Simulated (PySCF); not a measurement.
CH$_{10}$OSi$_{3}$

The calculation's input:

```
{"job": {"kind": "uv", "xc": "PBE0", "basis": "def2-SVPD", "nstates": 6, "ntriplets": 2}, "charge": 0, "multiplicity": 1}
C     -3.157623    -0.427246     0.093362
O     -1.777245    -0.572472    -0.021094
Si    -0.662291     0.563140    -0.348429
Si     1.234650    -0.739333    -0.348844
Si     3.178064     0.465415    -0.023327
H     -3.409811     0.221814     0.935551
H     -3.580471     0.003077    -0.817653
H     -3.590378    -1.415039     0.257799
H     -0.723077     1.635178     0.661014
H     -1.009880     1.252067    -1.603112
H      1.361651    -1.475659    -1.620937
H      1.162902    -1.825104     0.645160
H      3.274504     1.059398     1.312594
H      4.400691    -0.321910    -0.192019
H      3.293900     1.584664    -0.963287
```

Command:

```sh
OMP_NUM_THREADS=1 python probes_run.py task.json out
```

Geometry: GFN2-xTB.

All numbers below come from PBE0/def2-SVPD, SCF density, gas phase in PySCF.

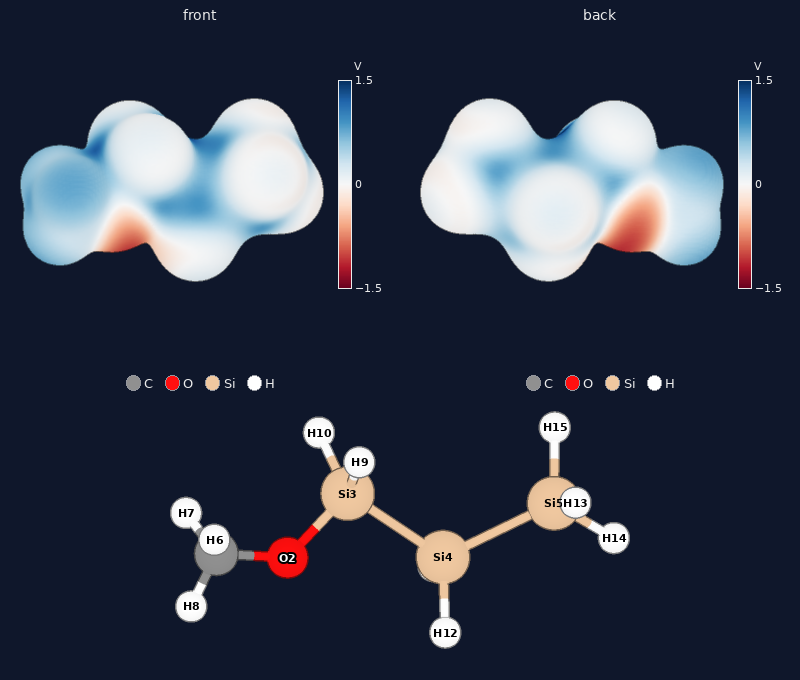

Figure 1. The molecular electrostatic potential painted on the density surface at 0.002 e/bohr³, seen from the front and from behind; red is negative and blue positive. The bare structure is drawn below in the same view.

Where is the surface potential most negative and most positive?

Answer. The most negative region (about −1.1 V, or −25 kcal/mol for a unit charge) lies over O2, the most positive (about +1.4 V, or +32 kcal/mol for a unit charge) over Si3. O2 is a likely acceptor of a hydrogen bond.

How polar is the molecule by this calculation?

Answer. Its dipole moment is 1.37 D.

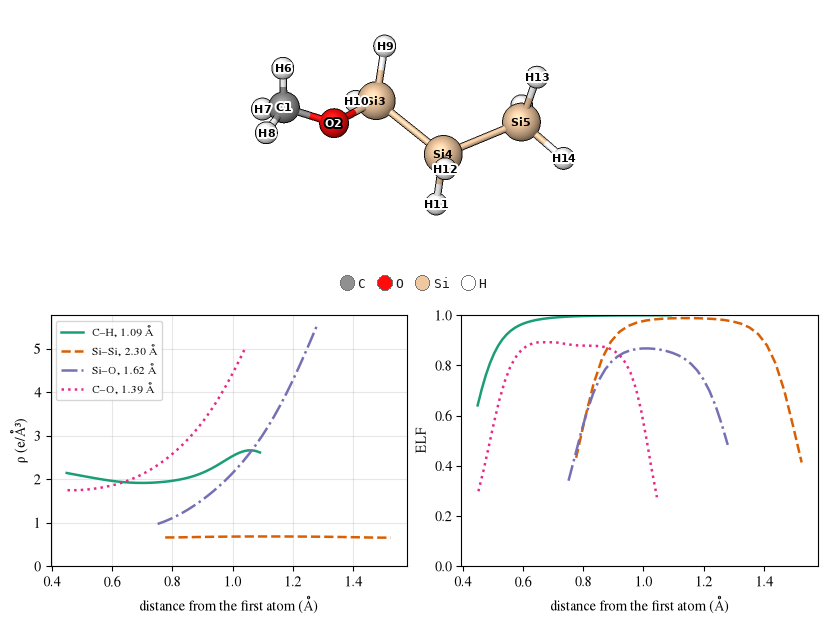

Figure 2. Total electron density and ELF along straight lines between neighbouring atoms. The curves leave out the atomic cores. The structure is drawn too.

What kind of bonding do the profiles show?

Answer. C–H (1.09 Å): ρ is about 2 e/Å³ halfway; the ELF climbs to about 1 towards the hydrogen, as it does in any bond to H (an ordinary covalent bond to hydrogen).
Si–Si (2.30 Å): ρ is about 0.68 e/Å³ halfway; the ELF peaks at about 1 between the atoms: a covalent bond.
Si–O (1.62 Å): ρ at the midpoint is about 1.1 e/Å³; the ELF peaks at about 0.85 between the atoms: a polar covalent bond.
C–O (1.39 Å): ρ is about 2.1 e/Å³ halfway, with its minimum of 1.7 e/Å³ about 0.5 Å from C; the ELF peaks at about 0.90 between the atoms: a polar covalent bond.

The TDDFT PBE0/def2-SVPD run behind this (15 atoms in its input) needed 52 s of wall time on one thread of Arm Neoverse N1, with a peak memory of 0.82 GiB. The host was shared with other jobs.
